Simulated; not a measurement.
# ZnBr2: how the settings move a single-point run

How sensitive is a single-point run of ZnBr2 to its settings? A reference run comes first, then six runs with altered input. The cell is built on a prototype (fluorite) and needn't be the phase found in nature.

Method: reference: DFT, PBE, plane waves, PAW.

2 further runs of the same task are left out: 1 for a known fault of the program, 1 set aside as unsound or not needed.

## Step 1: Starting point

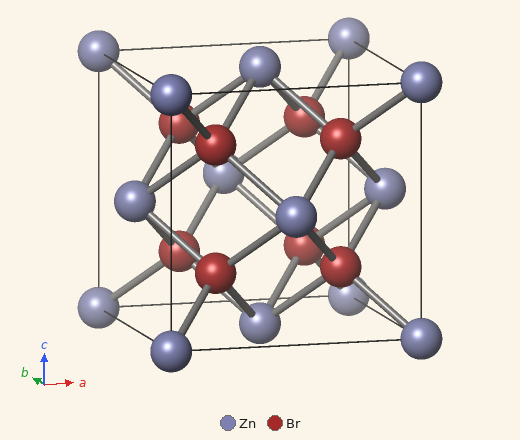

The starting structure, seen slightly off an axis (zinc blue, bromine red). Atoms on the faces are drawn again on the opposite ones. The cell drawn here is the conventional one.

Structure file:

```cif
data_structure
_symmetry_space_group_name_H-M 'P 1'
_symmetry_Int_Tables_number 1
_cell_length_a 4.7319
_cell_length_b 4.7319
_cell_length_c 4.7319
_cell_angle_alpha 60.000
_cell_angle_beta 60.000
_cell_angle_gamma 60.000
_cell_volume 74.92
loop_
_atom_site_label
_atom_site_type_symbol
_atom_site_fract_x
_atom_site_fract_y
_atom_site_fract_z
_atom_site_occupancy
Zn1 Zn 0.00000 0.00000 0.00000 1
Br1 Br 0.25000 0.25000 0.25000 1
Br2 Br 0.75000 0.75000 0.75000 1
```

## Step 2: Reference

The input, input.yaml:

```yaml
crystal:
  lattice:
    - [0.0, 3.3459756228, 3.3459756228]
    - [3.3459756228, 0.0, 3.3459756228]
    - [3.3459756228, 3.3459756228, 0.0]
  atoms:
    - { symbol: Zn, position: [0.0, 0.0, 0.0] }
    - { symbol: Br, position: [0.25, 0.25, 0.25] }
    - { symbol: Br, position: [0.75, 0.75, 0.75] }
kpoints:
  mp_grid: { grid: [4, 4, 4] }
hamiltonian:
  xc: pbe
scf:
  occupations: { method: fermi_dirac, width: 0.02 }
  n_extra_bands: 4
output:
  forces: true
  stress: true
  eigenvalues: true
```

The run is started by

```bash
dft run input.yaml --threads 4 --pin off --max-ram 3686MiB --backend cpu --events-out ev --progress --plain --runs-dir out
```

The log of the run (excerpt; [...] marks lines left out):

```text
Warning: RAYON_NUM_THREADS=4 ignored (pool sized by the plan → 4); use --threads N
scf.n_extra_bands = 4 over 13 filled bands (N_el = 26.0): the run solves 17 bands
[...]
Pseudopotentials: kind: paw
Pseudopotential: Zn, paw, valence charge 12, recommended cutoff 420 eV (normal), Zn.paw
Pseudopotential: Br, paw, valence charge 7, recommended cutoff 420 eV (normal), Br.paw
Functional definition: PBE
[...]
Crystal: 3 atoms, lattice volume = 74.920 Å³
Basis set: ecut = 420 eV, 1459 PW (Γ), exchange–correlation on 64×64×64 points (8 copies of the dense FFT grid, shifted against one another)
Bands: 17, of which v1, the nominal top of the filled ones, is band 13 counted from 1 (12 counted from 0)
Symmetry: 48 space group operations
Space group: Fm-3m (ITA 225), of the structure as read, at distance tolerance 4.2e-5 Å
k-points: 8 of 64
[...]
SCF iter   1: F=—  HF=-8886.319158 eV  |F-HF|=—  |Δ(HF+E_count)|=         —  Δρ=2.79e-3  dr2=4.16e-3  ethr=1.77e-3  ⟨swp⟩=6.8  Hψ=754  notcnv=0
[...]
SCF iter   7: F=-8886.318005 eV  HF=-8886.318005 eV  |F-HF|=5.72e-8  |Δ(HF+E_count)|=   6.29e-8  Δρ=9.30e-6  dr2=8.14e-8  ethr=3.85e-10  ⟨swp⟩=5.5  Hψ=603  notcnv=0
[...]
SCF converged after 7 iterations
Free energy (F): -8886.318005 eV
[...]
E sigma→0 (E₀):  -8886.317403 eV
Entropy (-TS):   -0.001205 eV (-0.402 meV/atom)
Fermi energy:    4.904476 eV
[...]
--- Forces (eV/Å), atoms counted from 1 ---
  atom   1  Zn    -0.00000000     0.00000000     0.00000000
  atom   2  Br    -0.00000000     0.00000000     0.00000000
  atom   3  Br    -0.00000000    -0.00000000     0.00000000
[...]
--- Stress (GPa, compression-positive) ---
        1.425668       0.000000      -0.000000
        0.000000       1.425668       0.000000
        0.000000      -0.000000       1.425668
  P = ⅓ Tr σ = 1.4257 GPa (14.257 kbar)
--- Band table (eV; the first three rows and the last of 8) ---
  k-point 0: bands = ["-10.2707", "-8.5041", "-1.8989", "-1.8989", "-1.8989", "-1.7040", "-1.7040", "2.1476", "2.1476", "2.1476", "3.7389", "3.7389", "3.7389", "4.5317", "9.0218", "9.0218", "9.0218"]
[...]
```

Wall time 0.4 s (4 threads of Arm Neoverse V1, shared host); peak memory 0.32 GiB.

## Step 3: Changed: ecutwfc 300

Edit input.yaml of step 2 so:

```diff
@@ -20 +20,3 @@
   eigenvalues: true
+basis:
+  ecutwfc: 300
```

The run is started by

```bash
dft run input.yaml --threads 4 --pin off --max-ram 3686MiB --backend cpu --events-out ev --progress --plain --runs-dir out
```

The log of the run (excerpt; [...] marks lines left out):

```text
Warning: basis.ecutwfc = 300 eV is below the records' recommended 420 eV, and the density's cutoff is lower with it unless basis.ecutrho_ratio is high enough to keep the records' density cutoff: compare with a run at a higher cutoff
Warning: RAYON_NUM_THREADS=4 ignored (pool sized by the plan → 4); use --threads N
scf.n_extra_bands = 4 over 13 filled bands (N_el = 26.0): the run solves 17 bands
[...]
[... 4 set-up lines as earlier in the session ...]
[...]
Crystal: 3 atoms, lattice volume = 74.920 Å³
Basis set: ecut = 300 eV, 893 PW (Γ), exchange–correlation on 54×54×54 points (8 copies of the dense FFT grid, shifted against one another)
Bands: 17, of which v1, the nominal top of the filled ones, is band 13 counted from 1 (12 counted from 0)
[... 1 set-up line as earlier in the session ...]
[...]
k-points: 8 of 64
[...]
SCF iter   1: F=—  HF=-8886.196108 eV  |F-HF|=—  |Δ(HF+E_count)|=         —  Δρ=2.04e-3  dr2=2.41e-3  ethr=1.77e-3  ⟨swp⟩=7.2  Hψ=729  notcnv=0
[...]
SCF iter   7: F=-8886.193735 eV  HF=-8886.193735 eV  |F-HF|=2.91e-10  |Δ(HF+E_count)|=   1.58e-7  Δρ=8.68e-7  dr2=5.19e-10  ethr=3.85e-10  ⟨swp⟩=5.0  Hψ=550  notcnv=0
[...]
SCF converged after 7 iterations
Free energy (F): -8886.193735 eV
[...]
E sigma→0 (E₀):  -8886.193133 eV
Entropy (-TS):   -0.001204 eV (-0.401 meV/atom)
Fermi energy:    4.901959 eV
[...]
--- Forces (eV/Å), atoms counted from 1 ---
  atom   1  Zn    -0.00000000     0.00000000     0.00000000
  atom   2  Br     0.00000000     0.00000000    -0.00000000
  atom   3  Br     0.00000000     0.00000000    -0.00000000
[...]
--- Stress (GPa, compression-positive) ---
        1.429589       0.000000       0.000000
       -0.000000       1.429589      -0.000000
        0.000000      -0.000000       1.429589
  P = ⅓ Tr σ = 1.4296 GPa (14.296 kbar)
--- Band table (eV; the first three rows and the last of 8) ---
  k-point 0: bands = ["-10.2709", "-8.4942", "-2.0138", "-2.0138", "-2.0138", "-1.8243", "-1.8243", "2.1357", "2.1357", "2.1357", "3.7373", "3.7373", "3.7373", "4.5400", "9.0259", "9.0259", "9.0259"]
[...]
```

It took 0.31 s on 4 threads of Arm Neoverse V1, shared host; peak memory 0.29 GiB.

Changing the cutoff moves the energy by +41.4 meV/atom. The lower cutoff gives the higher energy: the smaller basis describes the state less well. The log warns that the cutoff is under what these potentials recommend, so the shift is basis error.

## Step 4: Changed: ecutwfc 600

Edit input.yaml of step 2 so:

```diff
@@ -20 +20,3 @@
   eigenvalues: true
+basis:
+  ecutwfc: 600
```

The run is started by

```bash
dft run input.yaml --threads 4 --pin off --max-ram 3686MiB --backend cpu --events-out ev --progress --plain --runs-dir out
```

The log of the run (excerpt; [...] marks lines left out):

```text
Warning: RAYON_NUM_THREADS=4 ignored (pool sized by the plan → 4); use --threads N
scf.n_extra_bands = 4 over 13 filled bands (N_el = 26.0): the run solves 17 bands
[...]
[... 4 set-up lines as earlier in the session ...]
[...]
Crystal: 3 atoms, lattice volume = 74.920 Å³
Basis set: ecut = 600 eV, 2445 PW (Γ), exchange–correlation on 80×80×80 points (8 copies of the dense FFT grid, shifted against one another)
Bands: 17, of which v1, the nominal top of the filled ones, is band 13 counted from 1 (12 counted from 0)
[... 2 set-up lines as earlier in the session ...]
k-points: 8 of 64
[...]
SCF iter   7: F=-8886.322031 eV  HF=-8886.322031 eV  |F-HF|=1.58e-8  |Δ(HF+E_count)|=   8.14e-8  Δρ=4.48e-6  dr2=2.18e-8  ethr=3.85e-10  ⟨swp⟩=5.0  Hψ=551  notcnv=0
[...]
SCF converged after 7 iterations
Free energy (F): -8886.322031 eV
[...]
E sigma→0 (E₀):  -8886.321429 eV
Entropy (-TS):   -0.001204 eV (-0.401 meV/atom)
Fermi energy:    4.903767 eV
[...]
--- Forces (eV/Å), atoms counted from 1 ---
  atom   1  Zn    -0.00000000     0.00000000     0.00000000
  atom   2  Br     0.00000000     0.00000000     0.00000000
  atom   3  Br     0.00000000     0.00000000    -0.00000000
[...]
--- Stress (GPa, compression-positive) ---
        1.420695       0.000000      -0.000000
       -0.000000       1.420695      -0.000000
        0.000000       0.000000       1.420695
  P = ⅓ Tr σ = 1.4207 GPa (14.207 kbar)
--- Band table (eV; the first three rows and the last of 8) ---
  k-point 0: bands = ["-10.2717", "-8.5051", "-1.9029", "-1.9029", "-1.9029", "-1.7083", "-1.7083", "2.1465", "2.1465", "2.1465", "3.7382", "3.7382", "3.7382", "4.5319", "9.0213", "9.0213", "9.0213"]
[...]
```

Wall time 0.54 s (4 threads of Arm Neoverse V1, shared host); peak memory 0.36 GiB.

Changing the cutoff moves the energy by -1.3 meV/atom. More plane waves (600 against 420 eV) lower the energy, so the reference carries about that much basis error.

## Step 5: Variant: occupations.method tetrahedron, width left out

Edit input.yaml of step 2 so:

```diff
@@ -14,3 +14,3 @@
 scf:
-  occupations: { method: fermi_dirac, width: 0.02 }
+  occupations: { method: tetrahedron }
   n_extra_bands: 4
```

The run is started by

```bash
dft run input.yaml --threads 4 --pin off --max-ram 3686MiB --backend cpu --events-out ev --progress --plain --runs-dir out
```

The log of the run (excerpt; [...] marks lines left out):

```text
Warning: output.forces, output.stress, relax.cell or npt_langevin: where a Kohn–Sham band that disperses or a degenerate level is filled in part under the method tetrahedron, the forces or the stress that this run publishes need not agree with its energy (scf.occupations.method in the [...]
Warning: RAYON_NUM_THREADS=4 ignored (pool sized by the plan → 4); use --threads N
scf.n_extra_bands = 4 over 13 filled bands (N_el = 26.0): the run solves 17 bands
[...]
[... 4 set-up lines as earlier in the session ...]
[...]
Crystal: 3 atoms, lattice volume = 74.920 Å³
Basis set: ecut = 420 eV, 1459 PW (Γ), exchange–correlation on 64×64×64 points (8 copies of the dense FFT grid, shifted against one another)
Bands: 17, of which v1, the nominal top of the filled ones, is band 13 counted from 1 (12 counted from 0)
[... 1 set-up line as earlier in the session ...]
[...]
SCF converged after 8 iterations
Stability not checked: this state was not tested for a lower state beside it, because cold or Methfessel-Paxton smearing, or corrected tetrahedra, fill the levels in a way that the test cannot read (fill_not_monotonic; see scf.lower_state_search)
Free energy (F): -8886.308996 eV
[...]
E sigma→0 (E₀):  -8886.308996 eV
Entropy (-TS):   -0.000057 eV (-0.019 meV/atom)
Fermi energy:    4.852519 eV
[...]
--- Forces (eV/Å), atoms counted from 1 ---
  atom   1  Zn    -0.00000000    -0.00000000     0.00000000
  atom   2  Br     0.00000000     0.00000000    -0.00000000
  atom   3  Br     0.00000000     0.00000000     0.00000000
[...]
--- Stress (GPa, compression-positive) ---
        1.294864      -0.000000      -0.000000
       -0.000000       1.294864      -0.000000
        0.000000      -0.000000       1.294864
  P = ⅓ Tr σ = 1.2949 GPa (12.949 kbar)
--- Band table (eV; the first three rows and the last of 8) ---
  k-point 0: bands = ["-10.2520", "-8.4814", "-1.9462", "-1.9462", "-1.9462", "-1.7556", "-1.7556", "2.1582", "2.1582", "2.1582", "3.7533", "3.7533", "3.7533", "4.5134", "9.0170", "9.0170", "9.0170"]
[...]
```

Run time: 0.43 s. Hardware: 4 threads of Arm Neoverse V1, shared host; peak memory 0.31 GiB.

Changing the smearing moves the energy by +2.8 meV/atom (σ→0 values). Cost: 8 SCF cycles against 7.

## Step 6: A further run, with the input changed

Edit input.yaml of step 2 so:

```diff
@@ -16,2 +16,4 @@
   n_extra_bands: 4
+  convergence: { dr2_threshold: 0.0001 }
+  max_iter: 59
 output:
```

The run is started by

```bash
dft run input.yaml --threads 4 --pin off --max-ram 3686MiB --backend cpu --events-out ev --progress --plain --runs-dir out
```

The log of the run (excerpt; [...] marks lines left out):

```text
Warning: scf.convergence.dr2_threshold = 1e-4 eV is looser than this run's default, which is 1e-7 eV or tighter. The error in the forces grows as the threshold's square root, so leave the key out unless less accurate forces are enough
Warning: output.stress: scf.convergence.dr2_threshold = 1e-4 eV is looser than the 3e-10 eV advised for a printed stress (1e-10 eV for each atom of the cell: 3). What an SCF threshold leaves in a stress goes as its square root, and in the free energy as the threshold itself, and one [...]
Warning: RAYON_NUM_THREADS=4 ignored (pool sized by the plan → 4); use --threads N
scf.n_extra_bands = 4 over 13 filled bands (N_el = 26.0): the run solves 17 bands
[...]
[... 4 set-up lines as earlier in the session ...]
[...]
Crystal: 3 atoms, lattice volume = 74.920 Å³
Basis set: ecut = 420 eV, 1459 PW (Γ), exchange–correlation on 64×64×64 points (8 copies of the dense FFT grid, shifted against one another)
[...]
[... 2 set-up lines as earlier in the session ...]
k-points: 8 of 64
[...]
SCF iter   1: F=—  HF=-8886.319158 eV  |F-HF|=—  |Δ(HF+E_count)|=         —  Δρ=2.79e-3  dr2=4.16e-3  ethr=1.77e-3  ⟨swp⟩=6.8  Hψ=754  notcnv=0
[...]
SCF iter   6: F=-8886.318005 eV  HF=-8886.318005 eV  |F-HF|=8.52e-8  |Δ(HF+E_count)|=   7.65e-7  Δρ=1.63e-5  dr2=3.06e-7  ethr=1.68e-8  ⟨swp⟩=2.6  Hψ=568  notcnv=0
[...]
SCF converged after 6 iterations
Free energy (F): -8886.318005 eV
[...]
E sigma→0 (E₀):  -8886.317403 eV
Entropy (-TS):   -0.001205 eV (-0.402 meV/atom)
Fermi energy:    4.904569 eV
[...]
--- Forces (eV/Å), atoms counted from 1 ---
  atom   1  Zn    -0.00000000     0.00000000    -0.00000000
  atom   2  Br     0.00000000     0.00000000    -0.00000000
  atom   3  Br     0.00000000     0.00000000    -0.00000000
[...]
--- Stress (GPa, compression-positive) ---
        1.425665       0.000000      -0.000000
        0.000000       1.425665      -0.000000
        0.000000      -0.000000       1.425665
  P = ⅓ Tr σ = 1.4257 GPa (14.257 kbar)
--- Band table (eV; the first three rows and the last of 8) ---
  k-point 0: bands = ["-10.2706", "-8.5040", "-1.8992", "-1.8992", "-1.8992", "-1.7043", "-1.7043", "2.1476", "2.1476", "2.1476", "3.7390", "3.7390", "3.7390", "4.5316", "9.0217", "9.0217", "9.0217"]
[...]
```

It took 0.42 s on 4 threads of Arm Neoverse V1, shared host; peak memory 0.32 GiB.

## Step 7: A look at that input

The program finished normally, with warnings (force scf threshold loose, stress scf threshold loose). Its log warns: «scf.convergence.dr2_threshold = 1e-4 eV is looser than this run's default, which is 1e-7 eV or tighter. The error in the forces grows as the threshold's square root ...»

The threshold asked is loose, but the program put off the close and ended at dr2 = 3.1e-7, so little accuracy was lost here.

To undo it: delete scf.convergence.dr2_threshold (the default then holds).

With the changed convergence setting the energy agrees within 0.5 meV/atom. Cost: 6 SCF cycles against 7.

## Step 8: A further run, with the input changed

Edit input.yaml of step 2 so:

```diff
@@ -16,2 +16,4 @@
   n_extra_bands: 4
+  mixing: { beta: 1.0 }
+  max_iter: 98
 output:
```

The run is started by

```bash
dft run input.yaml --threads 4 --pin off --max-ram 3686MiB --backend cpu --events-out ev --progress --plain --runs-dir out
```

The log of the run (excerpt; [...] marks lines left out):

```text
Warning: RAYON_NUM_THREADS=4 ignored (pool sized by the plan → 4); use --threads N
scf.n_extra_bands = 4 over 13 filled bands (N_el = 26.0): the run solves 17 bands
[...]
[... 4 set-up lines as earlier in the session ...]
[...]
Crystal: 3 atoms, lattice volume = 74.920 Å³
Basis set: ecut = 420 eV, 1459 PW (Γ), exchange–correlation on 64×64×64 points (8 copies of the dense FFT grid, shifted against one another)
Bands: 17, of which v1, the nominal top of the filled ones, is band 13 counted from 1 (12 counted from 0)
[... 2 set-up lines as earlier in the session ...]
k-points: 8 of 64
[...]
SCF iter   7: F=-8886.318005 eV  HF=-8886.318005 eV  |F-HF|=3.46e-10  |Δ(HF+E_count)|=   3.92e-8  Δρ=1.32e-6  dr2=6.33e-10  ethr=3.85e-10  ⟨swp⟩=6.1  Hψ=633  notcnv=0
[...]
SCF converged after 7 iterations
Free energy (F): -8886.318005 eV
[...]
E sigma→0 (E₀):  -8886.317403 eV
Entropy (-TS):   -0.001205 eV (-0.402 meV/atom)
Fermi energy:    4.904351 eV
[...]
--- Forces (eV/Å), atoms counted from 1 ---
  atom   1  Zn    -0.00000000     0.00000000     0.00000000
  atom   2  Br    -0.00000000     0.00000000    -0.00000000
  atom   3  Br     0.00000000     0.00000000    -0.00000000
[...]
--- Stress (GPa, compression-positive) ---
        1.425838       0.000000      -0.000000
        0.000000       1.425838      -0.000000
       -0.000000       0.000000       1.425838
  P = ⅓ Tr σ = 1.4258 GPa (14.258 kbar)
--- Band table (eV; the first three rows and the last of 8) ---
  k-point 0: bands = ["-10.2708", "-8.5042", "-1.8988", "-1.8988", "-1.8988", "-1.7039", "-1.7039", "2.1475", "2.1475", "2.1475", "3.7388", "3.7388", "3.7388", "4.5318", "9.0218", "9.0218", "9.0218"]
[...]
```

Wall time 0.41 s (4 threads of Arm Neoverse V1, shared host); peak memory 0.31 GiB.

## Step 9: A look at that input

The program finished normally. Convergence says nothing about whether the input makes sense.

In the input, scf.mixing.beta is 1.0. The risk: mixing too aggressive. Here it converged all the same; such a setting changes the road, not the converged state.

To undo it: delete scf.mixing.beta (the default then holds).

Energy and cycle count are those of the reference, so the change (mixing) left the result and the number of cycles as they were.

## Step 10: Changing settings: mp_grid.grid [8, 8, 1]

Edit input.yaml of step 2 so:

```diff
@@ -10,3 +10,3 @@
 kpoints:
-  mp_grid: { grid: [4, 4, 4] }
+  mp_grid: { grid: [8, 8, 1] }
 hamiltonian:
```

The run is started by

```bash
dft run input.yaml --threads 4 --pin off --max-ram 3686MiB --backend cpu --events-out ev --progress --plain --runs-dir out
```

The log of the run (excerpt; [...] marks lines left out):

```text
Warning: crystal.symmetry: narrowed to the stabiliser of the k-point mesh — unitary ops 48 → 8; excluded 40 operations that carry a point of the 8×8×1 mesh (shift [0, 0, 0]) off the mesh (the run samples exactly the mesh kpoints.mp_grid names, as under crystal.symmetry.detect: false, and [...]
Warning: RAYON_NUM_THREADS=4 ignored (pool sized by the plan → 4); use --threads N
scf.n_extra_bands = 4 over 13 filled bands (N_el = 26.0): the run solves 17 bands
[...]
[... 4 set-up lines as earlier in the session ...]
[...]
Crystal: 3 atoms, lattice volume = 74.920 Å³
Basis set: ecut = 420 eV, 1459 PW (Γ), exchange–correlation on 64×64×64 points (8 copies of the dense FFT grid, shifted against one another)
Bands: 17, of which v1, the nominal top of the filled ones, is band 13 counted from 1 (12 counted from 0)
Symmetry: 8 space group operations
k-points: 21 of 64
[...]
SCF iter   1: F=—  HF=-8885.952398 eV  |F-HF|=—  |Δ(HF+E_count)|=         —  Δρ=8.78e-3  dr2=3.86e-2  ethr=1.77e-3  ⟨swp⟩=6.8  Hψ=1990  notcnv=0
[...]
SCF iter   7: F=-8885.940670 eV  HF=-8885.940670 eV  |F-HF|=3.64e-9  |Δ(HF+E_count)|=   2.55e-7  Δρ=4.88e-6  dr2=1.28e-8  ethr=3.85e-10  ⟨swp⟩=6.2  Hψ=1825  notcnv=0
[...]
SCF converged after 7 iterations
Free energy (F): -8885.940670 eV
[...]
E sigma→0 (E₀):  -8885.940469 eV
Entropy (-TS):   -0.000401 eV (-0.134 meV/atom)
Fermi energy:    4.812284 eV
[...]
--- Forces (eV/Å), atoms counted from 1 ---
  atom   1  Zn    -0.00000000    -0.00000000     0.00000000
  atom   2  Br     0.00000000     0.00000000     0.18507745
  atom   3  Br     0.00000000     0.00000000    -0.18507745
[...]
--- Stress (GPa, compression-positive) ---
        1.864204       9.850211      -0.000000
        9.850211       1.864204       0.000000
        0.000000       0.000000       2.293122
  P = ⅓ Tr σ = 2.0072 GPa (20.072 kbar)
--- Band table (eV; the first three rows and the last of 21) ---
  k-point 0: bands = ["-10.2686", "-8.5029", "-1.8588", "-1.8371", "-1.8319", "-1.6533", "-1.6344", "2.1212", "2.1233", "2.2170", "3.6945", "3.7180", "3.8175", "4.5564", "9.0069", "9.0385", "9.0849"]
[...]
```

It took 0.69 s on 4 threads of Arm Neoverse V1, shared host; peak memory 0.35 GiB.

Changing the k-point mesh moves the energy by +125.8 meV/atom, and the pressure goes from 1.4 to 2.0 GPa and the largest force goes from 0.00 to 0.19 eV/Å. The energy is not variational in the mesh, so the sign tells nothing.

## Step 11: Side by side

| run | ending | energy change | pressure (GPa) | gap (eV) | force (eV/Å) | cycles | time |
| --- | --- | --- | --- | --- | --- | --- | --- |
| reference | converged | 0 | 1.4 | 0.00 | 0.00 | 7 | 0.4 s |
| 1: ecutwfc 300 | converged | +41.4 meV/atom | 1.4 | 0.00 | 0.00 | 7 | 0.31 s |
| 2: ecutwfc 600 | converged | -1.3 meV/atom | 1.4 | 0.00 | 0.00 | 7 | 0.54 s |
| 3: occupations.method tetrahedron, width left out | converged | +2.8 meV/atom (σ→0) | 1.3 | 0.00 | 0.00 | 8 | 0.43 s |
| 4: dr2_threshold 0.0001 | converged | 0.0 meV/atom | 1.4 | 0.00 | 0.00 | 6 | 0.42 s |
| 5: mixing.beta 1.0 | converged | 0.0 meV/atom | 1.4 | 0.00 | 0.00 | 7 | 0.41 s |
| 6: mp_grid.grid [8, 8, 1] | converged | +125.8 meV/atom | 2.0 | 0.00 | 0.19 | 7 | 0.69 s |

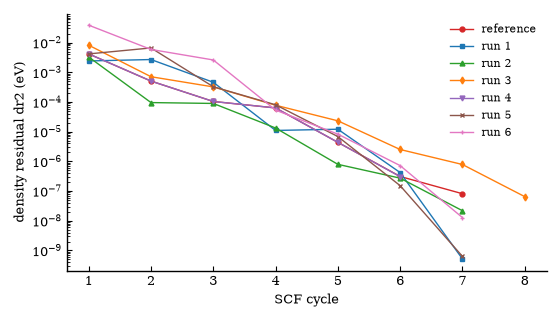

Residual by cycle in the longest SCF loop of each run; runs are numbered as in the table.

Run 1 ran under the cutoff that the potentials recommend, as the log warns, so basis error is mixed into its values.
